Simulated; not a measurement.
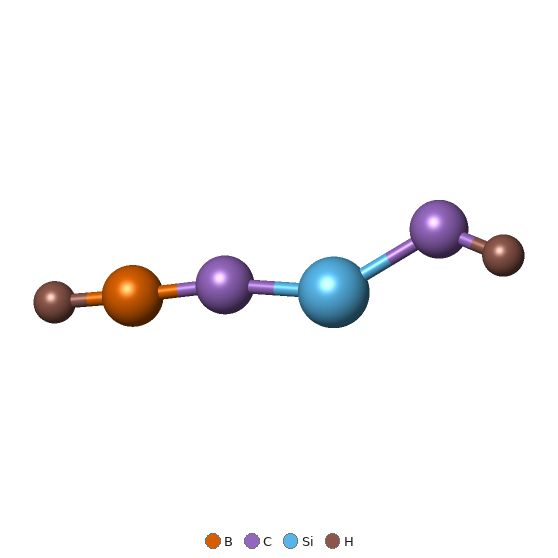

A ball-and-stick model of a molecule. Every bond is drawn as one stick, whatever its order.

Charge +1, singlet. Computed geometry: PBE-D4/def2-SVP optimisation. No frequency run is at hand to confirm it as a minimum.

What is the molecular formula?

Answer. C2H2BSi(+), 6 atoms: 2 carbon, 2 hydrogen, 1 boron and 1 silicon.

How many bonds of each kind are drawn?

Answer. 2 C–Si, 1 C–B, 1 B–H, 1 C–H. Sticks follow a distance rule.

The calculation behind this (6 atoms in its input) needed 11 s of wall time on 2 threads of Arm Neoverse V1. The host was shared, so the time is rough. The program was a development build.
